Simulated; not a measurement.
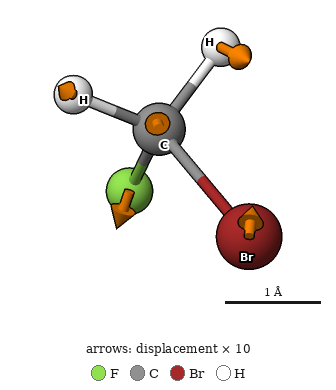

A relaxation of CH2BrF (coarse preliminary run). The starting structure is drawn; orange arrows show the displacements, magnified 10 times. The two geometries are superimposed by the best rigid fit.

Style: ball-and-stick. Shown from a free direction.

The start comes from a force field.

All numbers below come from RKS PBE-D4/def2-SVP. (force threshold 0.03 eV/Å; at most 200 steps)

Atoms of which element are displaced furthest, and by how much?

Answer. Hydrogen: up to 0.069 Å, against 0.046 Å for fluorine.

What happened in the run?

Answer. The largest move after the best rigid fit is that of an H atom, 0.069 Å. Largest moves by element: H 0.069 Å, F 0.046 Å, Br 0.043 Å, C 0.037 Å. Among the contacts that change: C–H 1.077 → 1.108 Å, C–H 1.135 → 1.108 Å, C–F 1.339 → 1.355 Å. Among the angles between lasting bonds that change: F–C–H 104.2° → 110.5°, Br–C–H 111.4° → 106.1°, Br–C–H 108.5° → 106.2°. The energy falls by 2.16 kcal/mol in 3 geometry steps. Largest force component: 1.3 eV/Å at the start, 0.028 eV/Å at the end. The run took about 4 core-seconds on a shared host.
